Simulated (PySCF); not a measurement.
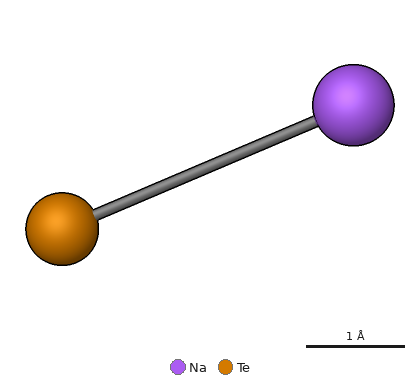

A diatomic species, drawn at its MP2/3-21G (UHF) bond length. State: charge +1, triplet. Singly occupied orbitals: π↑↑. Program: PySCF 2.14.0; non-relativistic.

Give the equilibrium distance, the harmonic wavenumber and the dissociation energy to ground-configuration atoms with LC-wPBE/3-21G (UKS); MP2/3-21G (UHF); PBE/3-21G (UKS); SCS-MP2/3-21G (UHF).

The species is NaTe⁺.

```json
{"level": "LC-wPBE/3-21G (UKS)", "r_e (Å)": "3.258", "ω_e (cm⁻¹)": "139", "D_e (eV)": "0.64"}
{"level": "MP2/3-21G (UHF)", "r_e (Å)": "3.324", "ω_e (cm⁻¹)": "135", "D_e (eV)": "0.67"}
{"level": "PBE/3-21G (UKS)", "r_e (Å)": "3.249", "ω_e (cm⁻¹)": "142", "D_e (eV)": "0.78"}
{"level": "SCS-MP2/3-21G (UHF)", "r_e (Å)": "3.326", "ω_e (cm⁻¹)": "135", "D_e (eV)": "0.67"}
```
